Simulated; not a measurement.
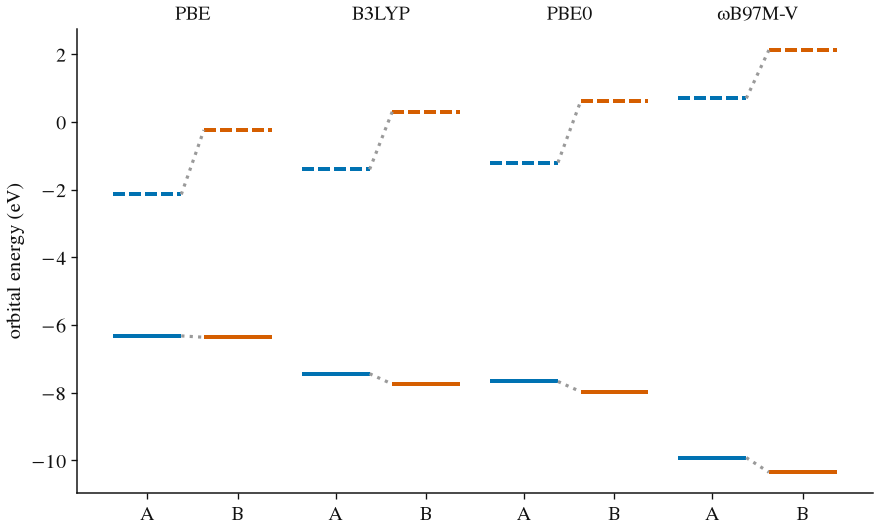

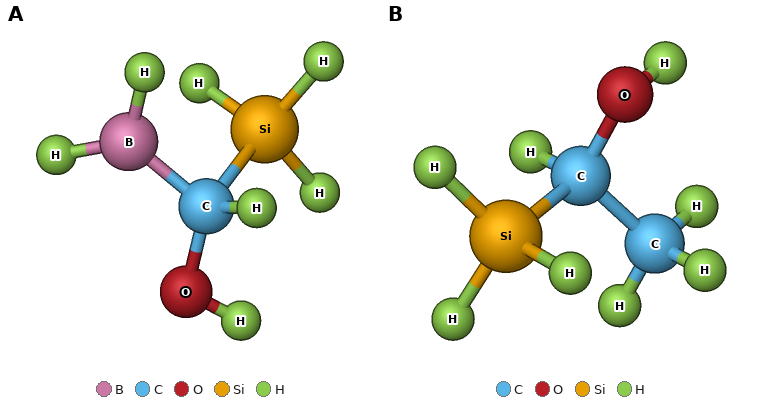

One change: A, CH₇BOSi (SMILES B[C@@H](O)[SiH3]), becomes B, C₂H₈OSi (SMILES C[C@H](O)[SiH3]). BH₂ on C is replaced by CH₃. HOMO (solid) and LUMO (dashed) computed in def2-TZVPP at PBE0-D4/def2-TZVP geometries, both minima by their frequencies, gas phase. Empty levels above zero depend strongly on the basis.

**What does the change do to HOMO and LUMO?**

PBE: the HOMO falls by 0.04 eV, the LUMO rises by 1.90 eV, and the separation goes from 4.18 to 6.12 eV. B3LYP: the HOMO falls by 0.31 eV, the LUMO rises by 1.70 eV, and the separation goes from 6.04 to 8.04 eV. PBE0: the HOMO falls by 0.30 eV, the LUMO rises by 1.80 eV, and the separation goes from 6.47 to 8.57 eV. ωB97M-V: the HOMO falls by 0.43 eV, the LUMO rises by 1.43 eV, and the separation goes from 10.61 to 12.47 eV.

**Do the functionals agree on the effect?**

They agree on the direction for both levels; the HOMO shift lies between −0.43 and −0.04 eV and the LUMO shift between 1.43 and 1.90 eV, while the separations themselves differ by up to 6.4 eV between functionals.
